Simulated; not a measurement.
## Electronic structure of C2H7AlOS in real space

Input

```
crystal:
  periodic: [false, false, false]
  atoms:
    - { symbol: C, position_ang: [-1.8096, 0.5934, 0.8659] }
    - { symbol: Al, position_ang: [-0.1608, -0.32, 1.2475] }
    - { symbol: O, position_ang: [-0.07478, -2.14987, 1.03853] }
    - { symbol: C, position_ang: [-0.39002, -2.9134, 2.17864] }
    - { symbol: S, position_ang: [-2.24409, -3.07766, 2.26984] }
    - { symbol: H, position_ang: [-2.1276, 0.502, -0.2126] }
    - { symbol: H, position_ang: [-2.6387, 0.2408, 1.5052] }
    - { symbol: H, position_ang: [-1.6881, 1.7391, 1.0446] }
    - { symbol: H, position_ang: [1.12385, 0.51913, 1.7429] }
    - { symbol: H, position_ang: [0.04823, -3.84913, 2.16141] }
    - { symbol: H, position_ang: [-0.05689, -2.34124, 3.12223] }
    - { symbol: H, position_ang: [-2.24403, -3.77454, 1.01806] }
basis:
  gaussian: { orbitals: "6-31G*" }
hamiltonian:
  xc: pbe0
relax:
  f_tol: 0.015
  max_steps: 40
output:
  orbitals: {}
```

Command:

```sh
dft run input.yaml --threads 2 --pin off --max-ram 3072MiB --backend cpu --events-out ev --progress --plain --runs-dir out
```

The fields are those of the run's last geometry, not of the input's.

Level of theory: RKS PBE0/6-31G* in the program.

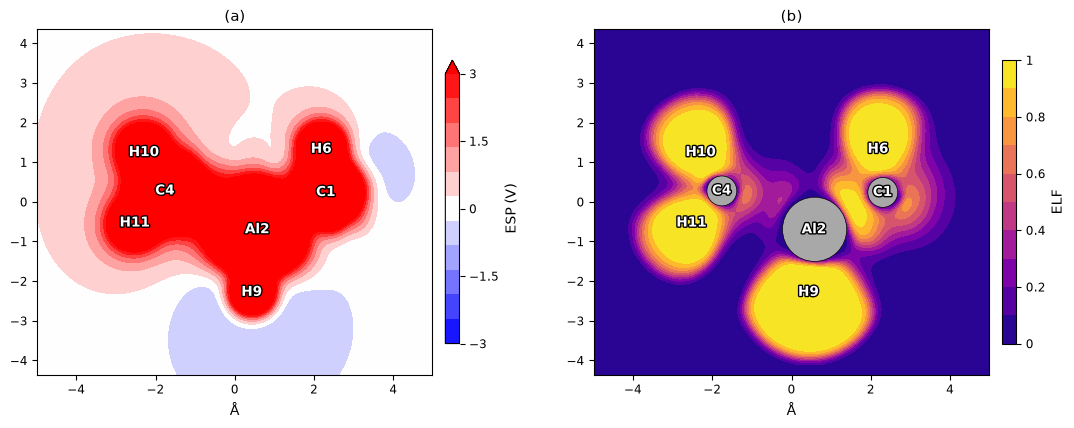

Figure 1. (a) molecular electrostatic potential; (b) ELF on the plane of atoms H10, C4 and H11. Grey discs cover the atomic cores in the ELF map.

Question: Interpret the plot.

Answer: Atoms in the plane: C, Al and H.
C–Al (1.96 Å): the ELF peaks at about 0.95 between the atoms, as expected for a shared but strongly polarised pair.
C–H (1.10 Å): the ELF climbs to about 1 towards the hydrogen, as it does in any bond to H; a covalent bond by its length.
In this plane, outside the dense part of the molecule, the potential is most negative (−0.8 V) near H9.

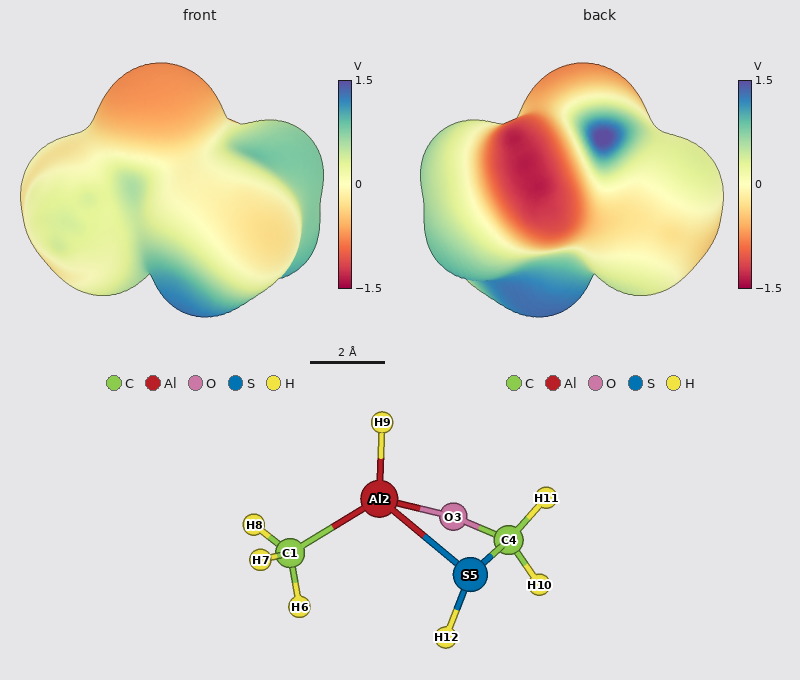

Figure 2. The electrostatic potential painted on the density surface at 0.001 e/bohr³, seen from the front and from behind; the colour scale runs from red (negative) to blue (positive). The bare structure is drawn below in the same view.

Question: Where is the surface potential most negative and most positive?

Answer: The most negative region (about −1.3 V) lies over O3, the most positive (about +1.3 V) over Al2 and H12. O3 is a likely acceptor of a hydrogen bond.

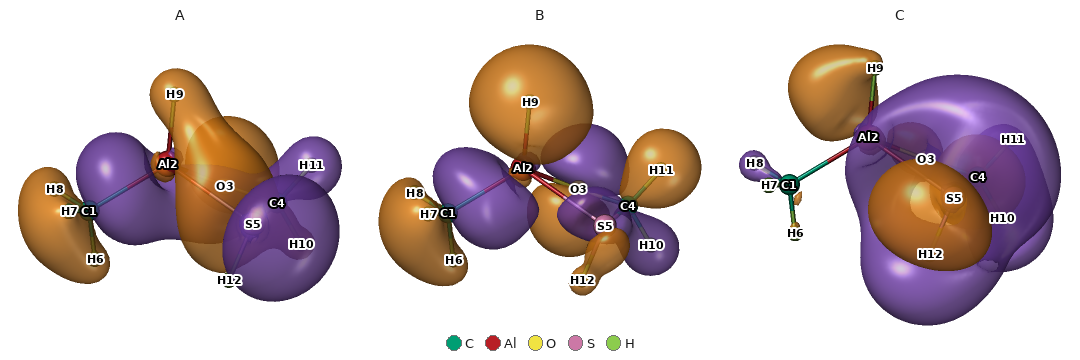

Figure 3. Three frontier orbitals at ±0.06 Å⁻³ᐟ² (orange and purple are the two phases), in no order.

Question: Which picture is the HOMO−1, the HOMO and the LUMO?

Answer: A is the HOMO−1 (−8.03 eV). Its weight (Hirshfeld) is mainly on S5 (about 35 %), O3 (about 25 %), C1 (about 15 %) and Al2 (about 10 %). B is the HOMO (−7.27 eV). It lies mainly on O3 (about 30 %), H9 (about 20 %), C1 (about 20 %) and Al2 (about 15 %). C is the LUMO (−0.26 eV). It lies mainly on S5 (about 45 %), C4 (about 20 %), Al2 (about 15 %) and H12 (about 10 %).

Question: What is the HOMO–LUMO gap?

Answer: 7.01 eV between the orbital energies.

Time and hardware: the PBE0/6-31G* relaxation behind this (12 atoms in its input) needed 89 s (wall time) on 2 threads of AMD EPYC 7B13 (Zen 3), with a peak memory of 0.25 GiB. The host was shared, and the program was a development build.
